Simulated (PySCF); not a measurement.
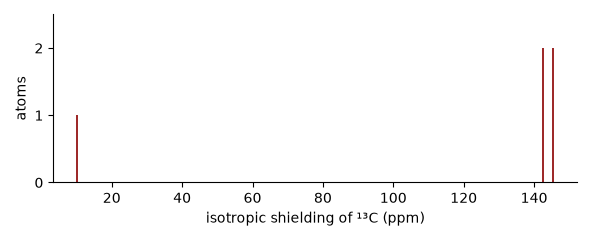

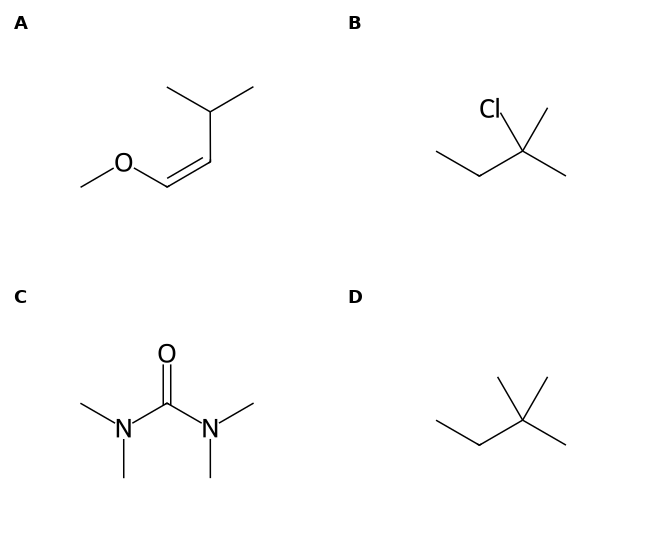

The sticks are computed shieldings of one of the molecules, for one fixed geometry (PBE0-D3(BJ)/def2-SVP) with near-equal lines merged to their mean. Low shielding means a high chemical shift. Method: GIAO CAM-B3LYP/pcSseg-1 NMR shielding, non-relativistic, gas phase (PySCF 2.14.0).

Which molecule gives this pattern?

C, `CN(C)C(=O)N(C)C`. Its 5 C atoms give lines at 10.1, 142.6 (2 atoms), 145.5 (2 atoms) ppm.

Time and hardware: 4 timed runs behind this (CAM-B3LYP/pcSseg-1 NMR shielding; inputs of 17 to 20 atoms) needed 24 to 37 s of wall time each, on one thread (processor not recorded).
